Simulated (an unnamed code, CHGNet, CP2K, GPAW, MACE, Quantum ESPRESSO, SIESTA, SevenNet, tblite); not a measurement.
# SIESTA on the unslipped end of a generalised stacking fault on (111) (glide set) of a GaP-AlP solid solution (72 atoms): settings against a plane-wave reference

Wanted: SIESTA inputs and outputs for the unslipped end of a generalised stacking fault on (111) (glide set) of a GaP-AlP solid solution (72 atoms), checked against a plane-wave reference.

Program: SIESTA 5.4.2. Level of theory: the method is named at each step. Results are calculated unless marked as measured.

### Step 1. The structure

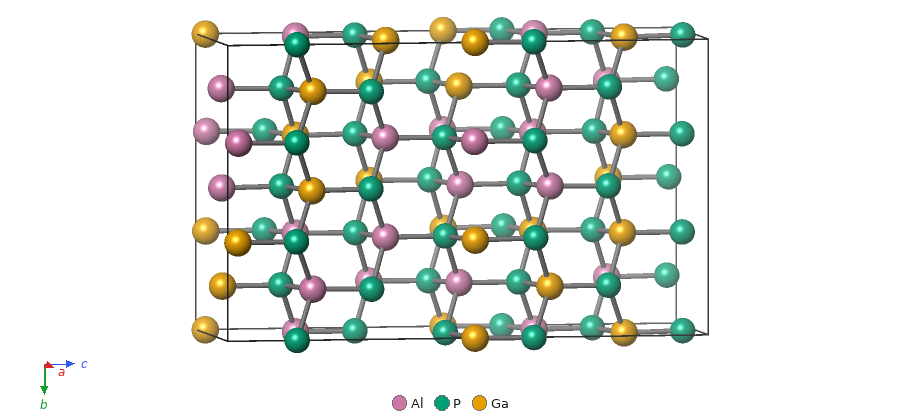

The cell as given, from the side, with the c axis across the page (aluminium pink, phosphorus teal, gallium orange). Bonds to atoms that aren't drawn are left out. Some periodic images of atoms are drawn too.

The cell holds 72 atoms: 18 Al, 36 P and 18 Ga. Its edges and angles: a = 6.683 Å, b = 11.576 Å, c = 19.103 Å, α = 90.0°, β = 90.0°, γ = 90.0°. Zinc-blende GaP lattice (a = 5.4569 Å, the value set for the mixture), cell with z along [111], 1 x 3 x 2 periods; the third cell vector is tilted by 0.000 of 1/2[11-2] and lengthened by 0.2 Å, so the stacking has no slip (glide set); displaced by a Gaussian of 0.01 Å; 18 of 36 Ga sites given to Al at random (lattice constant by Vegard's rule between GaP and AlP). Then every atom was moved at random, 0.02 Å r.m.s. a Cartesian component. The structure's axis is c.

The yardstick, on the same geometry:

- method: Kohn-Sham DFT, PBE, SSSP efficiency 1.3.0 pseudopotentials, plane waves (Quantum ESPRESSO 7.5); sssp-pbe-1.3.0-efficiency, cutoffs 60/480 Ry, Γ point
- r.m.s. force component: 0.4425 eV/Å
- longest force: 1.73 eV/Å
- pressure: 1.206 GPa
- gap (highest filled to lowest empty level): 1.179 eV
- time: 14 min on 4 MPI ranks of Arm Neoverse V1, shared host
- CPU time: 55 min

### Step 2. PBE, DZP, shift 0.01 Ry, mesh 300 Ry

Method: Kohn-Sham DFT, PBE, PseudoDojo 0.4.1 norm-conserving pseudopotentials (converted to PSML), numerical atomic orbitals (DZP), diagonalisation.

The .psml files are PseudoDojo norm-conserving potentials that we converted to this format, checked against plane waves on the same files for H, C, O, Si, Ge and Ca alone.

Contents of input.fdf:

```
SystemLabel cell
NumberOfAtoms 72
NumberOfSpecies 3
%block ChemicalSpeciesLabel
  1 13 Al
  2 15 P
  3 31 Ga
%endblock ChemicalSpeciesLabel
LatticeConstant 1.0 Ang
%block LatticeVectors
  6.68331 0.00000 0.00000
  0.00000 11.57583 0.00000
  0.00000 0.00000 19.10326
%endblock LatticeVectors
PAO.BasisSize DZP
PAO.EnergyShift 0.01 Ry
XC.Functional GGA
XC.Authors PBE
MeshCutoff 300 Ry
%block kgrid_Monkhorst_Pack
  1 0 0 0.0
  0 1 0 0.0
  0 0 1 0.0
%endblock kgrid_Monkhorst_Pack
SolutionMethod diagon
OccupationFunction FD
ElectronicTemperature 580 K
SCF.Mixer.Method Pulay
SCF.Mixer.Weight 0.05
SCF.Mixer.History 8
SCF.Mix Hamiltonian
MaxSCFIterations 300
SCF.DM.Tolerance 1e-04
SCF.H.Tolerance 1.0e-3 eV
WriteForces T
Write.HirshfeldPop T
Write.VoronoiPop T
Write.DM F
Write.H F
XML.Write F
AtomicCoordinatesFormat Fractional
%block AtomicCoordinatesAndAtomicSpecies
  0.48955 0.16623 0.02020 1
  0.50643 0.16695 0.14473 2
  0.82810 0.16605 0.18841 3
  0.83594 0.16879 0.30927 2
  0.00708 0.00107 0.01939 3
  0.99327 0.00040 0.14457 2
  0.33150 0.99853 0.18538 1
  0.33021 0.99790 0.30883 2
  0.66302 0.00387 0.35082 3
  0.66483 0.99435 0.47481 2
  0.50116 0.50168 0.02058 1
  0.50187 0.49810 0.14422 2
  0.83424 0.50145 0.18585 3
  0.83219 0.49806 0.30860 2
  0.00500 0.33034 0.02192 1
  0.99776 0.33159 0.14347 2
  0.33642 0.33409 0.18467 3
  0.33810 0.33127 0.30857 2
  0.66889 0.33290 0.34942 1
  0.66830 0.33397 0.47279 2
  0.16235 0.16450 0.35008 3
  0.16762 0.16341 0.47194 2
  0.49525 0.16806 0.51454 3
  0.49647 0.16740 0.63808 2
  0.83117 0.16503 0.67943 1
  0.83550 0.16377 0.80485 2
  0.00293 0.00015 0.51436 3
  0.00143 0.00087 0.63678 2
  0.33928 0.00031 0.68168 1
  0.33047 0.99811 0.80292 2
  0.66734 0.00290 0.84666 3
  0.66906 0.99808 0.96844 2
  0.49895 0.83369 0.02228 3
  0.49751 0.83249 0.14333 2
  0.83371 0.83428 0.18765 1
  0.83328 0.83706 0.31016 2
  0.99769 0.66740 0.02105 3
  0.99782 0.66663 0.14261 2
  0.33583 0.66449 0.18452 1
  0.33957 0.66541 0.30926 2
  0.67255 0.66829 0.34979 1
  0.66632 0.66737 0.47456 2
  0.16982 0.49693 0.34925 3
  0.16754 0.49718 0.47548 2
  0.49791 0.50168 0.51686 1
  0.50311 0.49945 0.63889 2
  0.83426 0.49624 0.68151 1
  0.83574 0.49847 0.80264 2
  0.99692 0.33554 0.51353 1
  0.00056 0.33514 0.63869 2
  0.33257 0.33356 0.67863 1
  0.33526 0.33295 0.80664 2
  0.66769 0.33255 0.84500 3
  0.66488 0.33246 0.96723 2
  0.16317 0.16974 0.84392 1
  0.17291 0.16681 0.96779 2
[... 12 atom lines left out ...]
  0.16547 0.49851 0.84707 3
  0.16550 0.49814 0.97311 2
  0.16214 0.83411 0.84429 1
  0.16420 0.83057 0.96928 2
%endblock AtomicCoordinatesAndAtomicSpecies
```

Started as:

```console
> OMP_NUM_THREADS=1 mpirun -np 2 siesta < input.fdf > output.txt
```

The log of the run:

```text
Version         : 5.4.2
reinit: System Name:
reinit: System Label: cell
initatom: Reading input for the pseudopotentials and atomic orbitals ----------
Species number:   1 Atomic number:   13 Label: Al
Species number:   2 Atomic number:   15 Label: P
Species number:   3 Atomic number:   31 Label: Ga
Ground state valence configuration (from tables):   3s02  3p01  3d00  4f00
Ground state valence configuration (from tables):   3s02  3p03  3d00  4f00
Ground state valence configuration (from tables):   4s02  4p01  4d00  4f00
---- Processing specs for species: Al
GGA--PBE XC_GGA_X_PBE--XC_GGA_C_PBE pb
---- Processing specs for species: P
GGA--PBE XC_GGA_X_PBE--XC_GGA_C_PBE pb
---- Processing specs for species: Ga
GGA--PBE XC_GGA_X_PBE--XC_GGA_C_PBE pb
Semicore shell(s) with 10 electrons included in the valence for Ga
Semicore shell(s): 3d
Fallback to non-perturbative polarization scheme for Ga
Please see the manual if this is not desired in principle
Al pseudopotential only contains V_ls up to l=2 -- lmxkb reset.
P pseudopotential only contains V_ls up to l=2 -- lmxkb reset.
Ga pseudopotential only contains V_ls up to l=2 -- lmxkb reset.
Using PAO.SplitTailNorm
%block ChemicalSpeciesLabel
    1   13 Al                      # Species index, atomic number, species label
    2   15 P                       # Species index, atomic number, species label
    3   31 Ga                      # Species index, atomic number, species label
%endblock ChemicalSpeciesLabel
%block PAO.Basis                 # Define Basis set
Al                    2                    # Species label, number of l-shells
 n=3   0   2                         # n, l, Nzeta
   6.130      4.449
   1.000      1.000
 n=3   1   2 P   1                   # n, l, Nzeta, Polarization, NzetaPol
   7.969      5.883
[...]
P                     2                    # Species label, number of l-shells
 n=3   0   2                         # n, l, Nzeta
[...]
n=3   1   2 P   1                   # n, l, Nzeta, Polarization, NzetaPol
[...]
Ga                    4                    # Species label, number of l-shells
 n=4   0   2                         # n, l, Nzeta
[...]
n=4   1   2                         # n, l, Nzeta
   7.969      5.866
   1.000      1.000
 n=3   2   1                         # n, l, Nzeta
   3.094
   1.000
 n=4   2   1                         # n, l, Nzeta
   7.969
   1.000
%endblock PAO.Basis
coor:   Atomic-coordinates input format  =     Fractional
siesta: System type = bulk
initatomlists: Number of atoms, orbitals, and projectors:     72  1026  1296
siesta: ******************** Simulation parameters ****************************
Total number of electrons:   468.000000
Total ionic charge:   468.000000
 Kpoints in:            1 . Kpoints trimmed:            1
siesta: k-grid: Number of k-points = 1
siesta: k-points from Monkhorst-Pack grid
siesta: k-cutoff (effective) =     3.342 Ang
siesta: k-point supercell and displacements
siesta: k-grid:     1     0     0      0.000
siesta: k-grid:     0     1     0      0.000
siesta: k-grid:     0     0     1      0.000
                     ====================================
                        Single-point calculation
                     ====================================
outcell: Unit cell vectors (Ang):
        6.683310    0.000000    0.000000
        0.000000   11.575830    0.000000
        0.000000    0.000000   19.103260
outcell: Cell vector modules (Ang)   :    6.683310   11.575830   19.103260
outcell: Cell angles (23,13,12) (deg):     90.0000     90.0000     90.0000
outcell: Cell volume (Ang**3)        :   1477.9210
Gamma-point calculation with interaction between periodic images
Gamma-point calculation with interaction between periodic images
Some features might not work optimally:
Some features might not work optimally:
e.g. DM initialization from atomic data
e.g. DM initialization from atomic data
new_DM -- step:     1
Initializing Density Matrix...
Attempting to read DM from file... Failed...
DM filled with atomic data:
InitMesh: MESH = 72 x 128 x 200 = 1843200
InitMesh: Mesh cutoff (required, used) =   300.000   302.933 Ry
stepf: Fermi-Dirac step function
        iscf     Eharris(eV)        E_KS(eV)     FreeEng(eV)     dDmax    Ef(eV) dHmax(eV)
   scf:    1   -45346.600631   -45372.879122   -45372.879123  1.749794 -4.178561  6.496186
   scf:    2   -45377.786551   -45375.393399   -45375.393400  0.009627 -4.141759  5.527539
   scf:    3   -45386.121389   -45381.452741   -45381.452750  0.036823 -4.017977  3.203389
[...]
scf:   17   -45384.012036   -45384.012032   -45384.012069  0.000207 -3.897101  0.000954
   scf:   18   -45384.012032   -45384.012032   -45384.012070  0.000004 -3.897089  0.000829
SCF Convergence by DM+H criterion
max |DM_out - DM_in|         :     0.0000035672
max |H_out - H_in|      (eV) :     0.0008294241
SCF cycle converged after 18 iterations
Using DM_out to compute the final energy and forces
siesta: E_KS(eV) =           -45384.0120
siesta: E_KS - E_eggbox =    -45384.0120
siesta: Atomic forces (eV/Ang):
     1    0.856294   -0.020559   -1.149651
     2   -0.562574   -0.355512   -0.331651
     3    0.279613    0.060284   -0.366357
[...]
71    0.029820   -0.246250    0.389371
    72    0.423618    0.266259    0.770503
----------------------------------------
   Tot    0.000911    0.000668    0.018445
----------------------------------------
   Max    1.751919
   Res    0.449543    sqrt( Sum f_i^2 / 3N )
----------------------------------------
   Max    1.751919    constrained
Stress tensor Voigt[x,y,z,yz,xz,xy] (kbar):       34.50      -63.81       -8.13        1.57        5.19       -2.50
(Free)E + p*V (eV/cell)   -45372.5008
Target enthalpy (eV/cell)   -45384.0121
siesta: Program's energy decomposition (eV):
siesta: Ebs     =     -6232.525564
siesta: Eions   =     56171.092451
siesta: Ena     =      7224.274439
siesta: Ekin    =     33633.114910
siesta: Enl     =    -17490.032878
siesta: DEna    =       216.853675
siesta: DUscf   =        14.117164
siesta: Ex      =    -11987.462113
siesta: Ec      =      -823.784779
siesta: Exc     =    -12811.246892
siesta: Eharris =    -45384.012032
siesta: Etot    =    -45384.012032
siesta: FreeEng =    -45384.012070
siesta: Final energy (eV):
siesta:  Band Struct. =   -6232.525564
siesta:       Kinetic =   33633.114910
siesta:       Hartree =   16654.581879
siesta:         Exch. =  -11987.462113
siesta:         Corr. =    -823.784779
siesta:   Exch.-corr. =  -12811.246892
siesta:  Ion-electron =  -63835.165546
siesta:       Ion-ion =  -19025.296385
siesta:         Total =  -45384.012032
siesta:         Fermi =      -3.897089
siesta: Stress tensor (static) (eV/Ang**3):
siesta:     0.021535   -0.001563    0.003241
siesta:    -0.001563   -0.039824    0.000980
siesta:     0.003241    0.000981   -0.005077
siesta: Cell volume =       1477.921043 Ang**3
siesta: Pressure (static):
siesta:                Solid            Molecule  Units
siesta:           0.00008483         -0.00029876  Ry/Bohr**3
siesta:           0.00778881         -0.02743071  eV/Ang**3
siesta:          12.47905478        -43.94884773  kBar
    Orbital volume contribution        =          61.501492 eV
    (Free)E + p_basis*V_orbitals       =      -45322.510578 eV
    (Free)Eharris+ p_basis*V_orbitals  =      -45322.510578 eV
Hirshfeld Atomic Populations:
Atom #   charge [q] valence [e]  Species
     1     0.130806    2.869194  Al
     2    -0.155105    5.155105  P
     3     0.184750   12.815250  Ga
     4    -0.152284    5.152284  P
     5     0.171526   12.828474  Ga
     6    -0.157739    5.157739  P
     7     0.137654    2.862346  Al
[...]
9     0.189508   12.810492  Ga
[...]
11     0.125607    2.874393  Al
[...]
--------------------
 Total     0.000028
Voronoi Atomic Populations:
Atom #   charge [q] valence [e]  Species
[...]
59     0.186556    2.813444  Al
[...]
67     0.205908   12.794092  Ga
[...]
69     0.207097   12.792903  Ga
    70    -0.202794    5.202794  P
    71     0.194244    2.805756  Al
    72    -0.198454    5.198454  P
--------------------
 Total     0.000028
```

Banners, paths, timers and routine set-up lines are dropped from the logs unmarked, and long logs keep their key lines alone; longer cuts are marked.

Numbers from this run, and their distance from the reference:

* r.m.s. force component: 0.4495 eV/Å
* r.m.s. difference of force components: 22.85 meV/Å
* longest difference of force vectors: 77.28 meV/Å
* force difference over r.m.s. force: 5.163 %
* slope of forces against the reference's: 1.015
* correlation of force components: 0.9988
* gap (highest filled to lowest empty level): 1.12 eV
* gap difference: -0.0591 eV
* pressure: 1.248 GPa
* pressure difference: 0.0416 GPa

Length of the force difference by element (eV/Å):

```csv
element,atoms,mean,most
Al,18,0.031,0.065
Ga,18,0.027,0.050
P,36,0.044,0.077
```

Levels nearest the highest filled one (eV from it): -1.13, -1.05, -0.99, -0.83, -0.78, -0.76, -0.71, -0.60, -0.55, -0.47, -0.07, 0.00, 1.12, 1.51, 1.62, 1.63, 1.70, 1.86, 1.91, 1.99, 2.11, 2.12, 2.15, 2.22.

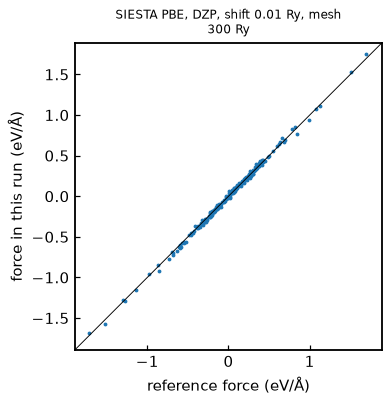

Force components against those of the reference; the line marks equality.

A closer look about P32, picked at random: 9 atoms, nearest first, numbered in the order of the input, with positions taken from that point.

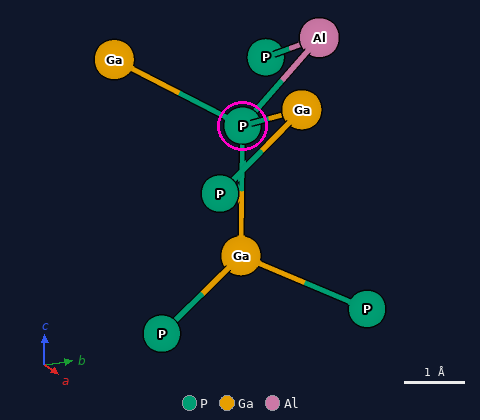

The atoms of the table, within 3.8 Å (arrows a, b, c point along x, y, z); some may hide others; the central atom is ringed.

```csv
atom,x,y,z,distance (Å),bonds,Hirshfeld charge (e),Fx,Fy,Fz (eV/Å)
P32,0.00,0.00,0.00,0.00,4,-0.18,-0.08,0.40,1.53
Ga31,-0.01,0.06,-2.33,2.33,4,0.19,-0.48,-0.60,0.04
Ga33,-1.14,-1.90,1.03,2.44,4,0.17,-0.15,-0.16,-1.68
Ga5,2.26,0.03,0.97,2.46,4,0.17,-0.45,-0.11,-0.85
Al1,-1.20,1.95,0.99,2.49,4,0.13,0.86,-0.02,-1.15
P26,1.11,1.92,-3.13,3.83,4,-0.16,0.05,0.49,-0.63
P72,3.31,-1.94,0.02,3.84,4,-0.17,0.42,0.27,0.77
P56,-3.32,1.95,-0.01,3.85,4,-0.16,-0.33,0.06,0.93
P62,1.10,-1.90,-3.16,3.85,4,-0.16,0.04,0.06,0.19
```

Forces lie 5.2 % from the reference's.

### Step 3. PBE, SZP, shift 0.01 Ry, mesh 300 Ry

Method: Kohn-Sham DFT, PBE, PseudoDojo 0.4.1 norm-conserving pseudopotentials (converted to PSML), numerical atomic orbitals (SZP), diagonalisation.

Changes to input.fdf since step 2:

```diff
@@ -14,3 +14,3 @@
 %endblock LatticeVectors
-PAO.BasisSize DZP
+PAO.BasisSize SZP
 PAO.EnergyShift 0.01 Ry
```

Started as:

```console
> OMP_NUM_THREADS=1 siesta < input.fdf > output.txt
```

The log of the run:

```text
Version         : 5.4.2
reinit: System Name:
reinit: System Label: cell
initatom: Reading input for the pseudopotentials and atomic orbitals ----------
Species number:   1 Atomic number:   13 Label: Al
Species number:   2 Atomic number:   15 Label: P
Species number:   3 Atomic number:   31 Label: Ga
Ground state valence configuration (from tables):   3s02  3p01  3d00  4f00
Ground state valence configuration (from tables):   3s02  3p03  3d00  4f00
Ground state valence configuration (from tables):   4s02  4p01  4d00  4f00
---- Processing specs for species: Al
GGA--PBE XC_GGA_X_PBE--XC_GGA_C_PBE pb
---- Processing specs for species: P
GGA--PBE XC_GGA_X_PBE--XC_GGA_C_PBE pb
---- Processing specs for species: Ga
GGA--PBE XC_GGA_X_PBE--XC_GGA_C_PBE pb
[... lines left out ...]
Total number of electrons:   468.000000
[... lines left out ...]
stepf: Fermi-Dirac step function
        iscf     Eharris(eV)        E_KS(eV)     FreeEng(eV)     dDmax    Ef(eV) dHmax(eV)
[... lines left out ...]
SCF Convergence by DM+H criterion
[... lines left out ...]
SCF cycle converged after 16 iterations
[... lines left out ...]
   Max    1.875337
[... lines left out ...]
   Max    1.875337    constrained
Stress tensor Voigt[x,y,z,yz,xz,xy] (kbar):        4.65      -93.47      -40.58        2.15        5.99       -3.43
[... lines left out ...]
siesta: Etot    =    -45364.588384
siesta: FreeEng =    -45364.588402
siesta: Final energy (eV):
siesta:  Band Struct. =   -6276.525256
siesta:       Kinetic =   33590.542210
siesta:       Hartree =   16586.372602
siesta:         Exch. =  -11973.242519
siesta:         Corr. =    -825.527693
siesta:   Exch.-corr. =  -12798.770213
siesta:  Ion-electron =  -63717.436598
siesta:       Ion-ion =  -19025.296385
siesta:         Total =  -45364.588384
siesta:         Fermi =      -3.970395
siesta: Stress tensor (static) (eV/Ang**3):
siesta:     0.002904   -0.002138    0.003739
siesta:    -0.002138   -0.058338    0.001341
siesta:     0.003739    0.001341   -0.025328
siesta: Cell volume =       1477.921043 Ang**3
siesta: Pressure (static):
siesta:                Solid            Molecule  Units
siesta:           0.00029320         -0.00010092  Ry/Bohr**3
siesta:           0.02692030         -0.00926625  eV/Ang**3
siesta:          43.13106794        -14.84617691  kBar
    Orbital volume contribution        =          50.271986 eV
    (Free)E + p_basis*V_orbitals       =      -45314.316417 eV
    (Free)Eharris+ p_basis*V_orbitals  =      -45314.316417 eV
Hirshfeld Atomic Populations:
Atom #   charge [q] valence [e]  Species
     1     0.128274    2.871726  Al
     2    -0.151344    5.151344  P
     3     0.182414   12.817586  Ga
     4    -0.147784    5.147784  P
     5     0.172431   12.827569  Ga
     6    -0.155356    5.155356  P
     7     0.132768    2.867232  Al
[...]
9     0.188696   12.811304  Ga
[...]
11     0.122295    2.877705  Al
[...]
--------------------
 Total     0.000016
Voronoi Atomic Populations:
Atom #   charge [q] valence [e]  Species
[...]
59     0.208975    2.791025  Al
[...]
67     0.216799   12.783201  Ga
[...]
69     0.219139   12.780861  Ga
    70    -0.222653    5.222653  P
    71     0.215957    2.784043  Al
    72    -0.212010    5.212010  P
--------------------
 Total     0.000016
```

Numbers from this run, and their distance from the reference:

```
r.m.s. force component                           : 0.4824 eV/Å
r.m.s. difference of force components            : 60.18 meV/Å
longest difference of force vectors              : 186.9 meV/Å
force difference over r.m.s. force               : 13.6 %
slope of forces against the reference's          : 1.085
correlation of force components                  : 0.9952
gap (highest filled to lowest empty level) : 1.196 eV
gap difference                                   : 0.0166 eV
pressure                                         : 4.313 GPa
pressure difference                              : 3.107 GPa
```

This is a coarse setting, run to see what it loses.

Against the first run (5.2 %), the force difference from the reference is 14 %, with 738 basis functions against 1026: the smaller basis costs accuracy.

[end of part 1 of 2]

[Also dropped from logs without a mark: logging warnings of Python, and SIESTA's first energy breakdown and zero terms.]

[Logs are printed without paths, hosts, clocks, repeated set-up lines and the standing remarks that a program may print on its own settings, such as how far it seeks lower states.]

[Hosts, paths, dates, database ids (printed as entryN), source tags and the programs' standing remarks are cut or masked in the printed files.]
